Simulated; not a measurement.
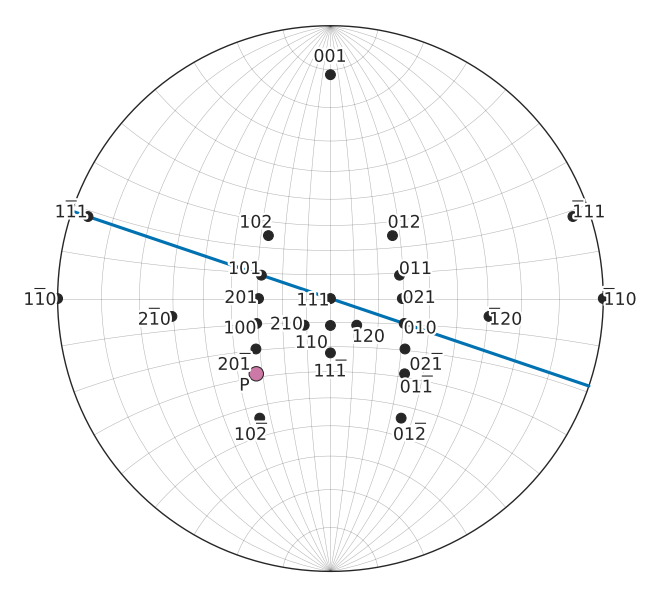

Crystal: Pa₂S₃, the geometry relaxed at fixed volume with the program, DFT PBE, scalar-relativistic, plane waves, PAW; the starting structure was generated, so it need not be a known form of this composition. Stereographic projection of plane normals (upper hemisphere) centred on (1 1 1). Symmetry computed with spglib at a tolerance of 0.002 Å; standard conventional cell.

a = 3.930 Å, b = 3.930 Å, c = 9.868 Å, α = 90.00°, β = 90.00°, γ = 120.00°.

Index the pole marked P.

P is (1 0 −1), in four indices (1 0 −1 −1), 42.3° from the centre.

Which zone does the coloured great circle trace?

The zone [1 0 −1]: its poles satisfy h − l = 0.

What is the angle between the normals of (0 2 1) and (1 2 0), and what are their d_hkl = 1/|g|?

21.4°; d = 1.677 Å and 1.286 Å.

Cost: a run of the PBE fixed-volume relaxation behind this (5 atoms in its input) needed 53 s (wall time) on 4 threads (processor not recorded). The program was a development build.
